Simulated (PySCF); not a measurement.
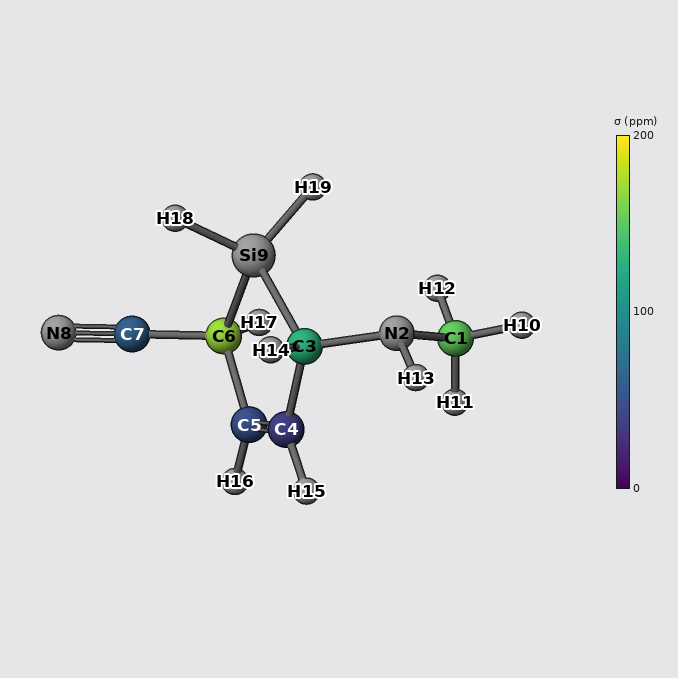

Atoms are coloured by their isotropic NMR shieldings (C only, the others grey). The computed structure is the end point of a GFN2-xTB optimisation. No frequency run is at hand to confirm it as a minimum. Method: GIAO PBE0/pcSseg-1 NMR shielding, non-relativistic, gas phase (PySCF 2.14.0).

Give the isotropic NMR shieldings of the C atoms atom by atom.

```csv
atom,σ (ppm)
C1,152.5
C3,129.1
C4,37.6
C5,49.4
C6,169.8
C7,62.1
```

The geometry is semi-empirical. Around Si such bond lengths and angles can be off by a tenth of an ångström or more and by several degrees, and values that hang on the shape move with them.

Run time: the PBE0/pcSseg-1 NMR shielding run behind this (19 atoms in its input) took 54 s on one thread of Intel Xeon Platinum 8375C, with a peak memory of 0.94 GiB. The host was shared with other jobs.
